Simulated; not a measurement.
# Single-point calculation of CH$_{4}$N

The run: single-point calculation of CH$_{4}$N, multiplicity 2, SMILES [CH2]N. Method and program: CASSCF/6-31G**, ROHF.

A bond length was changed on purpose from its optimised value.

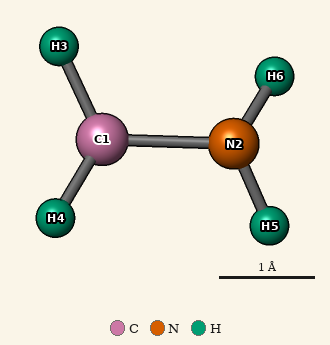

The structure (ball-and-stick view, seen at a tilt; atoms are numbered from 1 in the order of the input). Bond lengths as drawn: C–H 1.08 Å, C–N 1.39 Å and H–N 0.96 to 1.01 Å.

Input:
```yaml
crystal:
  periodic: [false, false, false]
  atoms:
    - {symbol: C, position_ang: [-0.278275, -0.559683, -0.221341]}
    - {symbol: "N", position_ang: [0.410025, 0.556117, 0.228159]}
    - {symbol: H, position_ang: [-1.243875, -0.751283, 0.226659]}
    - {symbol: H, position_ang: [0.316825, -1.401183, -0.549541]}
    - {symbol: H, position_ang: [1.200400, 0.778600, -0.264400]}
    - {symbol: H, position_ang: [-0.154875, 1.372017, 0.404459]}
basis:
  gaussian: {orbitals: 6-31G_st__st_.json}
correlation:
  active_space: {window: {electrons: 3, orbitals: 3}}
magnetization: {spin_polarized: false, initial_magnetization: 1}
```

Launch command:
```bash
dft run job.yaml --threads 1 --pin off --max-ram 2610MiB --events-out events.jsonl --progress --plain --runs-dir runs
```

Log:
```
Functional definition: HF
  name "HF"
  exchange = exact_x
  correlation = 0
490 factors; integrals over basis functions are off by at most 1.4e-3 eV
mean field evaluation 1: about -2572.6747 eV, gradient 2.2e1 eV
mean field evaluation 2: about -2572.6987 eV, gradient 2.2e1 eV
mean field evaluation 4: about -2573.9356 eV, gradient 2.8e0 eV
mean field evaluation 8: about -2573.9672 eV, gradient 3.6e-1 eV
mean field -2573.96825052 eV, -94.5915885081 hartree, gradient 1.5e-6 eV, S^2 0.750000; 0 other end points of the search recorded, 0 dependent functions left out
reference -2573.96825052 eV, -94.5915885081 hartree; 9, 8 occupied and 41, 42 virtual orbitals, 490 factors
state -2574.44345282 eV, -94.6090518706 hartree
2 active orbitals were swapped for others, from the solution at -2574.39338589 eV, -94.6072119450 hartree to that at -2574.44345282 eV, -94.6090518706 hartree; typed "places" are swapped only where nearly empty or full, and so, without "given_window_search", are "orbital_numbers", "shells" and a window whose orbitals a file names under [Active]
Total energy: -2574.44345282 eV, -94.6090518706 hartree
```

Results in brief:

```tsv
quantity	value
outcome	converged
total energy	−94.609052 hartree
SCF energy	−94.591589 hartree
CASSCF energy	−94.609052 hartree
correlation energy	−0.017463 hartree
basis functions	50
⟨S²⟩	0.750
SCF solution under orbital rotations	stable
hardware	1 thread of AMD EPYC (Zen 3), 24 GiB of memory available, shared host
wall time	0.93 s
peak memory	0.096 GiB
```
